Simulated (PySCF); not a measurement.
# Frequency calculation, with input and output: PN

- system: PN
- method: RHF/6-31+g*, frequency (PySCF 2.14.0)

Some settings of this run were made unusual or wrong on purpose.

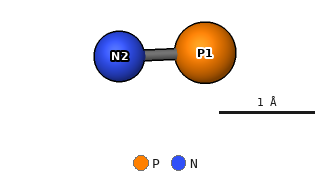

The input geometry (ball-and-stick view, seen at a tilt; atoms are numbered from 1 in the order of the input).

What the run reported:

```json
{"quantity": "outcome", "value": "converged"}
{"quantity": "SCF energy", "value": "−393.873122 hartree"}
{"quantity": "dipole moment", "value": "2.99 D"}
{"quantity": "hardware", "value": "1 CPU thread, shared host"}
{"quantity": "wall time", "value": "5 s"}
```

Some settings of this run were drawn to be unusual or wrong. It converged; results that depend on the unusual settings are not reference values.

Input:
```python
from pyscf import gto, scf
from pyscf.hessian import thermo

mol = gto.M(
    atom='P 0 0 0; N 0 0 1.78',
    basis='6-31+g*',
    charge=0,
    spin=0,
    unit='bohr',
    verbose=4,
)
mf = scf.RHF(mol)
mf.kernel()
hess = mf.Hessian().kernel()
print('wavenumber (cm^-1) =', thermo.harmonic_analysis(mol, hess)['freq_wavenumber'].round(1))
mf.dip_moment()
print('orbital energies (hartree):', mf.mo_energy[..., max(0, mol.nelec[1]-3):mol.nelec[0]+3].round(4))
```

Launched with:
```bash
OMP_NUM_THREADS=1 python input.py
```

Log:
```
PySCF version 2.14.0

[INPUT] verbose = 4
[INPUT] num. atoms = 2
[INPUT] num. electrons = 22
[INPUT] charge = 0
[INPUT] spin (= nelec alpha-beta = 2S) = 0
[INPUT] symmetry False subgroup None
[INPUT] Mole.unit = bohr
[INPUT] Symbol           X                Y                Z      unit          X                Y                Z       unit  Magmom
[INPUT]  1 P      0.000000000000   0.000000000000   0.000000000000 AA    0.000000000000   0.000000000000   0.000000000000 Bohr   0.0
[INPUT]  2 N      0.000000000000   0.000000000000   0.941935435438 AA    0.000000000000   0.000000000000   1.780000000000 Bohr   0.0

nuclear repulsion = 58.9887640449438
number of shells = 18
number of NR pGTOs = 86
number of NR cGTOs = 40
basis = 6-31+g*
ecp = {}

******** <class 'pyscf.scf.hf.RHF'> ********
method = RHF
initial guess = minao
damping factor = 0
level_shift factor = 0
DIIS = <class 'pyscf.scf.diis.CDIIS'>
diis_start_cycle = 1
diis_space = 8
diis_damp = 0
SCF conv_tol = 1e-09
SCF conv_tol_grad = None
SCF max_cycles = 50
direct_scf = True
direct_scf_tol = 1e-13
Set gradient conv threshold to 3.16228e-05
Initial guess from minao.
init E= -396.556099158943
  HOMO = -0.325010608730481  LUMO = 0.000947113250781713  gap/eV = 8.86976
cycle= 1 E= -393.76280685019  delta_E= 2.79  |g|= 0.738  |ddm|= 2.33
  HOMO = -0.2516649396288  LUMO = 0.0535785757460145  gap/eV = 8.30610
cycle= 2 E= -393.822939534479  delta_E= -0.0601  |g|= 0.485  |ddm|= 1.23
  HOMO = -0.41324828073945  LUMO = 0.051569713134411  gap/eV = 12.64834
cycle= 3 E= -393.872691538795  delta_E= -0.0498  |g|= 0.0377  |ddm|= 0.561
  HOMO = -0.40622327622029  LUMO = 0.0541220361881645  gap/eV = 12.52663
cycle= 4 E= -393.873109138292  delta_E= -0.000418  |g|= 0.00491  |ddm|= 0.0596
  HOMO = -0.406837703585225  LUMO = 0.0536970158473175  gap/eV = 12.53179
cycle= 5 E= -393.873121323585  delta_E= -1.22e-05  |g|= 0.00122  |ddm|= 0.0205
  HOMO = -0.406754531107172  LUMO = 0.0536762710702856  gap/eV = 12.52896
cycle= 6 E= -393.873122384872  delta_E= -1.06e-06  |g|= 0.000241  |ddm|= 0.00713
  HOMO = -0.406717074743183  LUMO = 0.0536764331104851  gap/eV = 12.52795
cycle= 7 E= -393.873122417173  delta_E= -3.23e-08  |g|= 3.47e-05  |ddm|= 0.00108
  HOMO = -0.406704690850957  LUMO = 0.0536751329412177  gap/eV = 12.52757
cycle= 8 E= -393.873122418262  delta_E= -1.09e-09  |g|= 8.8e-06  |ddm|= 0.000167
  HOMO = -0.406702342830442  LUMO = 0.0536743756114509  gap/eV = 12.52749
cycle= 9 E= -393.873122418331  delta_E= -6.92e-11  |g|= 1.2e-06  |ddm|= 4.62e-05
  HOMO = -0.406702348324945  LUMO = 0.0536743648722642  gap/eV = 12.52749
```

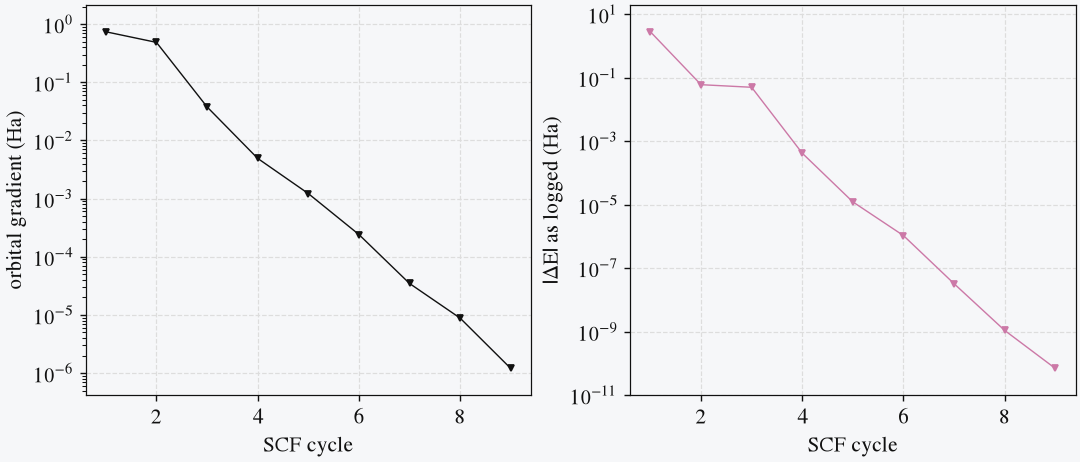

Convergence of the self-consistent field: orbital gradient and size of the energy change against the SCF cycle. The residual falls at every step.

```
Extra cycle  E= -393.873122418331  delta_E= -4.55e-13  |g|= 4.47e-07  |ddm|= 3.59e-06
converged SCF energy = -393.873122418331
wavenumber (cm^-1) = [5538.6]
Dipole moment(X, Y, Z, Debye): -0.00000, -0.00000, -2.98841
orbital energies (hartree): [-0.6305 -0.5574 -0.4067  0.0537  0.0537  0.0604]
```

Hardware used: one thread of Arm Neoverse V1. The machine was shared with other jobs.
